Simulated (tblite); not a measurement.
**Geometry relaxation, with input and output: C$_{3}$H$_{8}$ClOSi**

- system: C$_{3}$H$_{8}$ClOSi, multiplicity 2, SMILES [CH2]C(C)(Cl)O[SiH3]
- method: GFN2-xTB geometry optimisation, gas phase (tblite 0.8.0)

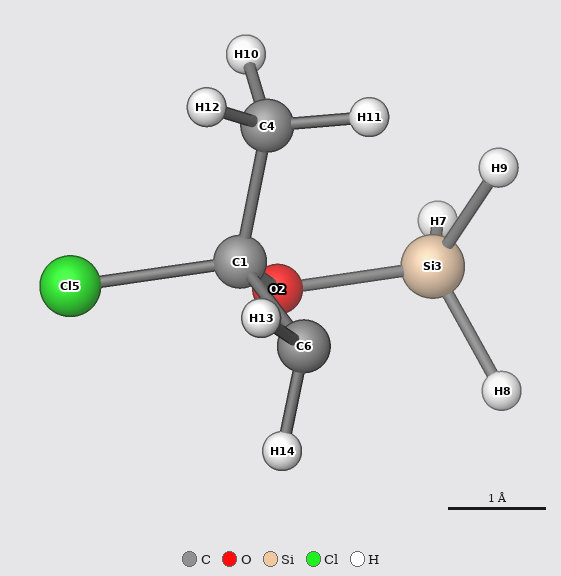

Fig. 1: The starting structure (ball-and-stick view, seen at a tilt; atoms are numbered from 1 in the order of the input). Bond lengths as drawn: C–C 1.50 to 1.51 Å, C–Cl 1.79 Å, C–H 1.10 to 1.14 Å, C–O 1.36 Å, H–Si 1.47 to 1.48 Å and O–Si 1.69 Å.

### Summary

| quantity | value |
| --- | --- |
| outcome | converged |
| total energy | −566.9161 eV |
| hardware | 1 CPU thread, shared host |
| wall time | 5.5 s |
| peak memory | 0.17 GiB |

### Input
```
{"job": {"kind": "relax", "xc": "GFN2-xTB", "basis": "xTB"}, "charge": 0, "multiplicity": 2}
C     -0.600357    -0.276518    -0.504602
O      0.639181    -0.292618    -1.054153
Si     1.956276     0.125753    -0.089584
C     -0.971932     1.055512     0.072490
Cl    -1.786874    -0.663780    -1.786510
C     -0.766836    -1.289739     0.605488
H      2.923244     0.858690    -0.919069
H      2.668278    -1.094472     0.352523
H      1.608429     1.024607     1.038804
H     -0.638064     1.925006    -0.584867
H     -0.508598     1.159040     1.069093
H     -2.085452     1.031752     0.200074
H     -1.845255    -1.218791     0.940412
H     -0.618544    -2.349837     0.271336
```

The first line tells a small driver script what to run in tblite; the rest is the geometry in Å.

Command:
```bash
OMP_NUM_THREADS=1 python <driver script> task.json out
```

### Log
```
step      E/eV     max force
  0    -566.00764    3.435
  1    -566.32552    2.020
  2    -566.50957    0.860
  3    -566.59052    0.604
  4    -566.65892    0.523
  5    -566.68758    0.496
  6    -566.72230    0.398
  7    -566.74275    0.337
  8    -566.75832    0.321
  9    -566.77325    0.319
 10    -566.79175    0.344
 11    -566.80885    0.300
 12    -566.82235    0.240
 13    -566.83115    0.199
 14    -566.83774    0.202
 15    -566.84405    0.206
 16    -566.84913    0.154
 17    -566.85246    0.135
 18    -566.85490    0.110
 19    -566.85704    0.132
 20    -566.85963    0.149
 21    -566.86290    0.147
 22    -566.86612    0.148
 23    -566.86873    0.131
 24    -566.87118    0.123
 25    -566.87419    0.133
 26    -566.87774    0.141
 27    -566.88149    0.137
 28    -566.88483    0.130
 29    -566.88724    0.091
 30    -566.88902    0.088
 31    -566.89034    0.082
 32    -566.89127    0.082
 33    -566.89210    0.077
 34    -566.89295    0.071
 35    -566.89372    0.071
 36    -566.89436    0.056
 37    -566.89494    0.057
 38    -566.89545    0.052
 39    -566.89588    0.075
 40    -566.89631    0.060
 41    -566.89686    0.074
 42    -566.89764    0.075
 43    -566.89855    0.081
 44    -566.89944    0.073
 45    -566.90033    0.075
 46    -566.90146    0.084
 47    -566.90299    0.119
 48    -566.90485    0.119
 49    -566.90640    0.087
 50    -566.90766    0.097
 51    -566.90892    0.103
 52    -566.91082    0.116
 53    -566.91230    0.094
 54    -566.91318    0.070
 55    -566.91369    0.054
 56    -566.91408    0.051
 57    -566.91445    0.043
 58    -566.91474    0.044
 59    -566.91498    0.040
 60    -566.91523    0.038
 61    -566.91547    0.043
 62    -566.91567    0.040
 63    -566.91580    0.031
 64    -566.91587    0.016
 65    -566.91591    0.019
 66    -566.91595    0.018
 67    -566.91599    0.022
 68    -566.91602    0.014
 69    -566.91604    0.010
 70    -566.91605    0.010
 71    -566.91606    0.012
 72    -566.91608    0.014
 73    -566.91610    0.011
 74    -566.91611    0.009
 75    -566.91612    0.006
```

### Trajectory as extended XYZ (Å, eV, eV/Å), 16 of the 26 frames kept, from step=0 to step=75
```
14
Properties=species:S:1:pos:R:3:forces:R:3 step=0 energy=-566.00764
C    -0.6004   -0.2765   -0.5046    0.6470  -0.4180   1.5860
O     0.6392   -0.2926   -1.0542    1.5940   0.4800   0.4510
Si    1.9563    0.1258   -0.0896    0.2780  -0.2620  -0.4920
C    -0.9719    1.0555    0.0725   -0.9120   1.5700   0.0330
Cl   -1.7869   -0.6638   -1.7865   -0.1780  -0.3710  -0.3740
C    -0.7668   -1.2897    0.6055   -2.5970  -1.1980  -1.9020
H     2.9232    0.8587   -0.9191   -0.4080  -0.0780  -0.1500
H     2.6683   -1.0945    0.3525   -0.4580   0.1870   0.0100
H     1.6084    1.0246    1.0388    0.0940  -0.3950  -0.2590
H    -0.6381    1.9250   -0.5849   -0.5830  -1.1430   0.7740
H    -0.5086    1.1590    1.0691   -0.3260   0.0810  -0.5380
H    -2.0855    1.0318    0.2001    0.9440   0.5220  -0.0880
H    -1.8453   -1.2188    0.9404    1.3820   0.0030   0.3560
H    -0.6185   -2.3498    0.2713    0.5240   1.0210   0.5940
14
Properties=species:S:1:pos:R:3:forces:R:3 step=6 energy=-566.72230
C    -0.5520   -0.2690   -0.4124   -0.3170  -0.1410   0.0770
O     0.6927   -0.2466   -0.9494   -0.0610  -0.0680   0.0550
Si    2.0428    0.1231   -0.1000   -0.0100  -0.0920  -0.1150
C    -1.0042    1.0772    0.0976   -0.1840   0.2880   0.0140
Cl   -1.7816   -0.6921   -1.8903    0.1730   0.1910  -0.3030
C    -0.9408   -1.3636    0.4227    0.1310  -0.0710   0.3530
H     2.8928    0.8746   -1.0006   -0.0260  -0.0310  -0.1990
H     2.6235   -1.1201    0.3799    0.0740  -0.1050   0.0560
H     1.6373    0.9621    1.0164    0.1630   0.0850   0.2450
H    -0.6831    1.8732   -0.5724    0.0060  -0.0890   0.0020
H    -0.5416    1.2230    1.0743   -0.1300   0.1040  -0.0640
H    -2.0856    1.1173    0.1985    0.0310  -0.0250   0.0300
H    -1.8142   -1.2200    1.0427    0.2100  -0.2230  -0.1600
H    -0.5125   -2.3446    0.3045   -0.0590   0.1780   0.0100
14
Properties=species:S:1:pos:R:3:forces:R:3 step=9 energy=-566.77325
C    -0.5857   -0.2755   -0.4031    0.2020   0.2040   0.0910
O     0.6782   -0.2490   -0.9186   -0.0400  -0.0240   0.0690
Si    2.0569    0.1164   -0.1060   -0.1300  -0.0280   0.0450
C    -1.0245    1.0929    0.1031   -0.0250  -0.1780  -0.0690
Cl   -1.7516   -0.6674   -1.9533    0.2490   0.1700   0.1030
C    -0.9351   -1.3737    0.4430    0.0550   0.1870  -0.1110
H     2.8853    0.8745   -1.0489   -0.2070  -0.2300   0.0610
H     2.6278   -1.1436    0.3942   -0.0050   0.1710  -0.1000
H     1.6700    0.9577    1.0421    0.2530  -0.0840  -0.0640
H    -0.6863    1.8661   -0.5831   -0.0550  -0.0540   0.0080
H    -0.5618    1.2550    1.0799   -0.1160   0.0060  -0.1580
H    -2.1016    1.1322    0.2035   -0.0990   0.0430   0.0110
H    -1.8051   -1.2506    1.0527   -0.1040  -0.2000   0.0920
H    -0.4930   -2.3404    0.3059    0.0230   0.0170   0.0230
14
Properties=species:S:1:pos:R:3:forces:R:3 step=15 energy=-566.84405
C    -0.5999   -0.2610   -0.3697   -0.1330   0.0650  -0.0580
O     0.6683   -0.2401   -0.8595   -0.0590   0.0350   0.0930
Si    2.0600    0.1002   -0.0921    0.0100  -0.0590  -0.0060
C    -1.0707    1.1038    0.0998   -0.0020   0.0520   0.0110
Cl   -1.6347   -0.5811   -2.0073   -0.0400  -0.0180   0.0900
C    -0.9521   -1.3775    0.4484    0.0230   0.0120  -0.0240
H     2.8095    0.7984   -1.1148    0.0750  -0.0010  -0.1080
H     2.6427   -1.1443    0.3838    0.1020  -0.1400   0.0060
H     1.8023    0.9371    1.0713    0.0340   0.1440   0.1430
H    -0.7242    1.8515   -0.6127   -0.1100  -0.0130   0.0550
H    -0.6172    1.3093    1.0697   -0.0290  -0.0060  -0.0410
H    -2.1536    1.1568    0.1971    0.1130  -0.0870  -0.0650
H    -1.8152   -1.3481    1.0850   -0.0240   0.0430  -0.1000
H    -0.4416   -2.3105    0.3124    0.0390  -0.0270   0.0050
14
Properties=species:S:1:pos:R:3:forces:R:3 step=21 energy=-566.86290
C    -0.6119   -0.2466   -0.3689    0.0490  -0.0840   0.0390
O     0.6686   -0.2180   -0.8138    0.0910   0.0380  -0.1090
Si    2.0795    0.0906   -0.0714    0.0670   0.0110  -0.0130
C    -1.0921    1.1080    0.0976   -0.0550   0.0990   0.0250
Cl   -1.6270   -0.5660   -1.9925   -0.0340  -0.0410  -0.0710
C    -0.9573   -1.3754    0.4386   -0.0130  -0.0550   0.0960
H     2.8006    0.7528   -1.1499    0.0260  -0.0470   0.0570
H     2.6741   -1.1726    0.3722   -0.0210   0.0480  -0.0010
H     1.8704    0.9585    1.0956    0.0640  -0.0400  -0.0540
H    -0.7698    1.8626   -0.6122   -0.0030   0.0540  -0.0640
H    -0.6398    1.3236    1.0610    0.0020   0.0130   0.1010
H    -2.1707    1.1361    0.1832   -0.1060  -0.0340   0.0490
H    -1.8345   -1.3639    1.0532   -0.0740   0.0150  -0.0510
H    -0.4169   -2.2950    0.3190    0.0070   0.0220  -0.0040
14
Properties=species:S:1:pos:R:3:forces:R:3 step=24 energy=-566.87118
C    -0.6037   -0.2399   -0.3534   -0.0160   0.0730   0.0430
O     0.6789   -0.1976   -0.7882   -0.0830   0.0490  -0.0760
Si    2.1048    0.0850   -0.0608   -0.0660  -0.0350  -0.0840
C    -1.1179    1.1151    0.0978    0.0430  -0.0060   0.0430
Cl   -1.6317   -0.5647   -2.0017    0.0710  -0.0480   0.0000
C    -0.9570   -1.3714    0.4398    0.0000   0.0370   0.0100
H     2.8020    0.7127   -1.1673    0.1140   0.0290  -0.0110
H     2.6908   -1.1845    0.3654   -0.0090  -0.0040   0.0460
H     1.9329    0.9627    1.1001    0.0390  -0.0130  -0.0080
H    -0.8030    1.8755   -0.6144   -0.0740  -0.0500   0.0000
H    -0.6622    1.3382    1.0612   -0.0630   0.0330   0.0430
H    -2.2017    1.1190    0.1876    0.0990  -0.0210   0.0130
H    -1.8580   -1.3753    1.0182   -0.0740   0.0010  -0.0370
H    -0.4006   -2.2804    0.3272    0.0220  -0.0450   0.0170
14
Properties=species:S:1:pos:R:3:forces:R:3 step=30 energy=-566.88902
C    -0.5865   -0.2103   -0.3041   -0.0230  -0.0140  -0.0350
O     0.6781   -0.1312   -0.7582    0.0650   0.0150   0.0250
Si    2.1414    0.0662   -0.0780    0.0620   0.0170  -0.0070
C    -1.1581    1.1224    0.1181   -0.0540   0.0640   0.0160
Cl   -1.6207   -0.5936   -2.0182    0.0460   0.0090   0.0260
C    -0.9595   -1.3540    0.4365    0.0120  -0.0330   0.0330
H     2.8617    0.6461   -1.2008   -0.0110  -0.0210   0.0210
H     2.7054   -1.2086    0.3722   -0.0850  -0.0130  -0.0200
H     2.0664    0.9551    1.0876   -0.0310  -0.0040  -0.0520
H    -0.8969    1.8827   -0.6117    0.0310   0.0180  -0.0130
H    -0.7282    1.3896    1.0820    0.0390   0.0250   0.0070
H    -2.2365    1.0751    0.2102   -0.0730  -0.0420   0.0180
H    -1.9186   -1.3938    0.9166    0.0350  -0.0110  -0.0240
H    -0.3746   -2.2510    0.3594   -0.0130  -0.0080   0.0040
14
Properties=species:S:1:pos:R:3:forces:R:3 step=36 energy=-566.89436
C    -0.5877   -0.1936   -0.2906    0.0330  -0.0320   0.0110
O     0.6819   -0.0920   -0.7249    0.0100   0.0230  -0.0320
Si    2.1639    0.0576   -0.0817   -0.0040  -0.0060   0.0120
C    -1.1884    1.1326    0.1262    0.0190  -0.0510  -0.0110
Cl   -1.5762   -0.5876   -2.0134   -0.0040   0.0000  -0.0200
C    -0.9529   -1.3497    0.4429    0.0220  -0.0080  -0.0190
H     2.8780    0.6046   -1.2231    0.0010  -0.0150   0.0050
H     2.6815   -1.2349    0.3668   -0.0360  -0.0340  -0.0010
H     2.1248    0.9579    1.0718   -0.0010   0.0360   0.0160
H    -0.9396    1.8884   -0.6144   -0.0450   0.0030   0.0160
H    -0.7544    1.4222    1.0832   -0.0120  -0.0140  -0.0140
H    -2.2660    1.0482    0.2225    0.0070   0.0390   0.0150
H    -1.9332   -1.4172    0.8724    0.0060   0.0060   0.0300
H    -0.3582   -2.2421    0.3736    0.0040   0.0530  -0.0070
14
Properties=species:S:1:pos:R:3:forces:R:3 step=39 energy=-566.89588
C    -0.5823   -0.1937   -0.2881   -0.0250   0.0170  -0.0290
O     0.6841   -0.0812   -0.7265    0.0140  -0.0120  -0.0220
Si    2.1663    0.0557   -0.0810   -0.0060   0.0080   0.0100
C    -1.1894    1.1290    0.1260   -0.0220   0.0320   0.0210
Cl   -1.5687   -0.5887   -2.0150   -0.0200  -0.0130  -0.0310
C    -0.9485   -1.3500    0.4428   -0.0180   0.0150   0.0000
H     2.8835    0.6009   -1.2232   -0.0060  -0.0360   0.0310
H     2.6624   -1.2473    0.3659   -0.0220   0.0070   0.0040
H     2.1227    0.9654    1.0672    0.0210  -0.0020   0.0040
H    -0.9497    1.8896   -0.6125   -0.0130  -0.0140  -0.0090
H    -0.7563    1.4226    1.0810    0.0210  -0.0080   0.0220
H    -2.2664    1.0490    0.2286   -0.0120  -0.0140   0.0020
H    -1.9307   -1.4159    0.8732    0.0740   0.0060  -0.0010
H    -0.3534   -2.2408    0.3731    0.0140   0.0160  -0.0030
14
Properties=species:S:1:pos:R:3:forces:R:3 step=45 energy=-566.90033
C    -0.5786   -0.1686   -0.2854    0.0030  -0.0370   0.0010
O     0.6852   -0.0274   -0.7184    0.0060   0.0630  -0.0040
Si    2.1715    0.0425   -0.0710    0.0050  -0.0130  -0.0410
C    -1.2203    1.1352    0.1362   -0.0100  -0.0300  -0.0440
Cl   -1.5427   -0.5953   -2.0377   -0.0230   0.0260   0.0330
C    -0.9256   -1.3340    0.4331    0.0070  -0.0460   0.0000
H     2.9091    0.5310   -1.2234    0.0100  -0.0110  -0.0040
H     2.5972   -1.2868    0.3687   -0.0020   0.0240   0.0610
H     2.1906    0.9815    1.0550   -0.0080  -0.0550   0.0100
H    -1.0228    1.8945   -0.6147    0.0220   0.0470   0.0290
H    -0.7764    1.4389    1.0856   -0.0200   0.0120  -0.0710
H    -2.2923    1.0200    0.2555   -0.0090  -0.0180   0.0230
H    -1.9090   -1.4231    0.8507   -0.0070   0.0050   0.0380
H    -0.3124   -2.2138    0.3772    0.0260   0.0340  -0.0320
14
Properties=species:S:1:pos:R:3:forces:R:3 step=51 energy=-566.90892
C    -0.5824   -0.1356   -0.2990    0.0370   0.0620  -0.0340
O     0.6806    0.0794   -0.7142   -0.0090  -0.0370   0.0220
Si    2.1694    0.0151   -0.0686   -0.0120  -0.0080   0.0190
C    -1.2750    1.1381    0.1335    0.0350   0.0010   0.0150
Cl   -1.5079   -0.5807   -2.0553   -0.0170   0.0120   0.0490
C    -0.8825   -1.3187    0.4162    0.0700   0.0750  -0.0130
H     2.9455    0.4137   -1.2269    0.0130   0.0000  -0.0440
H     2.4847   -1.3288    0.4157    0.0040  -0.0050   0.0300
H     2.2819    0.9644    1.0443   -0.0450  -0.0420  -0.0040
H    -1.1232    1.9154   -0.6106   -0.0850  -0.0320  -0.0420
H    -0.8074    1.4673    1.0600   -0.0130  -0.0030   0.0740
H    -2.3338    0.9686    0.3006    0.0140   0.0420  -0.0540
H    -1.8511   -1.4401    0.8585   -0.0100  -0.0200   0.0030
H    -0.2255   -2.1636    0.3573    0.0190  -0.0450  -0.0210
14
Properties=species:S:1:pos:R:3:forces:R:3 step=54 energy=-566.91318
C    -0.5833   -0.1266   -0.3260    0.0160  -0.0080   0.0480
O     0.6824    0.0951   -0.7400   -0.0050  -0.0360   0.0090
Si    2.1585    0.0089   -0.0662   -0.0010  -0.0410  -0.0280
C    -1.2757    1.1388    0.1315    0.0060   0.0250  -0.0080
Cl   -1.5139   -0.5709   -2.0351   -0.0090   0.0020   0.0110
C    -0.8559   -1.3060    0.4209    0.0410  -0.0420  -0.0390
H     2.9534    0.3910   -1.2193    0.0030  -0.0110  -0.0070
H     2.4516   -1.3330    0.4416   -0.0050   0.0050  -0.0070
H     2.2656    0.9524    1.0481   -0.0390   0.0160   0.0270
H    -1.1499    1.9178   -0.6137    0.0040   0.0430  -0.0260
H    -0.8018    1.4589    1.0585   -0.0300   0.0230   0.0150
H    -2.3329    0.9642    0.2988   -0.0150  -0.0040   0.0140
H    -1.8171   -1.4396    0.8776    0.0090   0.0250  -0.0070
H    -0.2072   -2.1563    0.3345    0.0280   0.0030  -0.0030
14
Properties=species:S:1:pos:R:3:forces:R:3 step=60 energy=-566.91523
C    -0.5776   -0.1219   -0.3227    0.0070   0.0030  -0.0240
O     0.6839    0.0933   -0.7514   -0.0100   0.0270   0.0210
Si    2.1558    0.0028   -0.0673   -0.0130  -0.0030   0.0040
C    -1.2773    1.1435    0.1304    0.0230  -0.0160   0.0040
Cl   -1.5254   -0.5680   -2.0301   -0.0160  -0.0080  -0.0100
C    -0.8405   -1.3063    0.4152    0.0120   0.0150   0.0010
H     2.9581    0.3772   -1.2180    0.0010  -0.0110   0.0110
H     2.4369   -1.3366    0.4523    0.0070  -0.0090  -0.0150
H     2.2445    0.9448    1.0524   -0.0180   0.0060  -0.0090
H    -1.1577    1.9246   -0.6159    0.0100  -0.0160   0.0070
H    -0.8092    1.4674    1.0589   -0.0040   0.0320   0.0140
H    -2.3341    0.9629    0.3009    0.0170  -0.0080  -0.0140
H    -1.7948   -1.4355    0.8848   -0.0280  -0.0200   0.0160
H    -0.1889   -2.1536    0.3221    0.0120   0.0080  -0.0060
14
Properties=species:S:1:pos:R:3:forces:R:3 step=66 energy=-566.91595
C    -0.5752   -0.1188   -0.3219   -0.0030   0.0080   0.0140
O     0.6837    0.1002   -0.7536   -0.0090   0.0010  -0.0010
Si    2.1532   -0.0009   -0.0660   -0.0080   0.0160   0.0030
C    -1.2762    1.1447    0.1320   -0.0020   0.0040  -0.0040
Cl   -1.5321   -0.5689   -2.0290   -0.0010   0.0000   0.0060
C    -0.8341   -1.3041    0.4149   -0.0010   0.0020   0.0000
H     2.9619    0.3667   -1.2137    0.0060   0.0000   0.0020
H     2.4306   -1.3419    0.4500    0.0050  -0.0120  -0.0010
H     2.2318    0.9452    1.0511    0.0010  -0.0070  -0.0040
H    -1.1581    1.9240   -0.6158    0.0010  -0.0020  -0.0080
H    -0.8133    1.4781    1.0604    0.0020  -0.0120  -0.0030
H    -2.3322    0.9583    0.2996    0.0000   0.0070  -0.0030
H    -1.7874   -1.4397    0.8868    0.0020  -0.0070  -0.0020
H    -0.1792   -2.1483    0.3167    0.0050   0.0020   0.0000
14
Properties=species:S:1:pos:R:3:forces:R:3 step=69 energy=-566.91604
C    -0.5751   -0.1174   -0.3182   -0.0020  -0.0050  -0.0050
O     0.6829    0.1017   -0.7514   -0.0040  -0.0010   0.0040
Si    2.1536   -0.0010   -0.0661   -0.0040   0.0010  -0.0010
C    -1.2773    1.1460    0.1319    0.0020  -0.0030  -0.0020
Cl   -1.5337   -0.5685   -2.0287   -0.0010  -0.0040   0.0040
C    -0.8344   -1.3037    0.4151    0.0050  -0.0020   0.0020
H     2.9627    0.3650   -1.2143    0.0000   0.0020   0.0050
H     2.4333   -1.3429    0.4485   -0.0010  -0.0010  -0.0050
H     2.2319    0.9438    1.0516    0.0040  -0.0030   0.0000
H    -1.1574    1.9233   -0.6178   -0.0010   0.0020   0.0010
H    -0.8146    1.4788    1.0605   -0.0040   0.0020   0.0000
H    -2.3334    0.9595    0.2980    0.0000   0.0100  -0.0010
H    -1.7877   -1.4437    0.8857   -0.0020   0.0020  -0.0020
H    -0.1773   -2.1462    0.3166    0.0070   0.0000   0.0000
14
Properties=species:S:1:pos:R:3:forces:R:3 step=75 energy=-566.91612
C    -0.5765   -0.1171   -0.3172    0.0020   0.0030   0.0000
O     0.6817    0.1043   -0.7490    0.0000   0.0010  -0.0060
Si    2.1531   -0.0020   -0.0662    0.0000   0.0030   0.0010
C    -1.2791    1.1468    0.1316    0.0000   0.0020  -0.0010
Cl   -1.5338   -0.5703   -2.0270    0.0000  -0.0030   0.0020
C    -0.8327   -1.3040    0.4163   -0.0010   0.0020  -0.0020
H     2.9642    0.3639   -1.2129   -0.0030   0.0040  -0.0020
H     2.4319   -1.3450    0.4450   -0.0010  -0.0060   0.0000
H     2.2353    0.9417    1.0520    0.0020  -0.0030   0.0040
H    -1.1579    1.9231   -0.6189    0.0030   0.0020   0.0000
H    -0.8172    1.4806    1.0601    0.0000   0.0000   0.0000
H    -2.3359    0.9639    0.2971   -0.0010  -0.0050  -0.0020
H    -1.7872   -1.4471    0.8835    0.0000  -0.0020   0.0020
H    -0.1724   -2.1442    0.3171    0.0000   0.0010   0.0040
```

Hardware used: one thread of Arm Neoverse V1. The machine was shared with other jobs.
